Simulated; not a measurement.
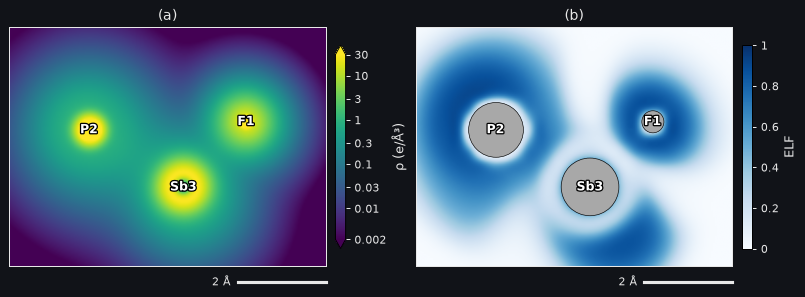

FPSbSi (SMILES [F][Sb]1[Si-]=[P]1) (charge −1). (a) electron density; (b) electron localisation function on the plane of atoms F1, Sb3 and P2. Grey discs cover the atomic cores in the ELF map.

Geometry: PBE0-D3(BJ)/def2-SVPD; core potentials replace the inner electrons of Sb.

These are results of an electronic-structure code, isolated molecule in a Gaussian basis; Kohn-Sham density functional theory, functional PBE0, not measurements.

Describe what can be read from this map.

- The plane passes through F, P and Sb nuclei.
- Sb–F (2.05 Å): ρ at the midpoint is about 0.63 e/Å³; the ELF peaks at about 0.80 in the valence shell of F, 0.5 Å from its nucleus, and drops to about 0.15 between the two atoms.
- Sb–P (2.49 Å): ρ is about 0.53 e/Å³ halfway; the ELF peaks at about 0.75 in the valence shell of P, 1.0 Å from its nucleus, and drops to about 0.20 between the two atoms.
- The ELF also peaks beside Sb3, F1 and P2, away from the bonds: lone-pair regions.

The run behind this (4 atoms in its input) took 26 s of wall time on one thread of AMD EPYC (Zen 3). Launch command: `dft run input.yaml --threads 1 --pin off --max-ram 2610MiB --events-out events.jsonl --progress --plain --runs-dir runs`. The host was shared, so the time is rough. The program was a development build.
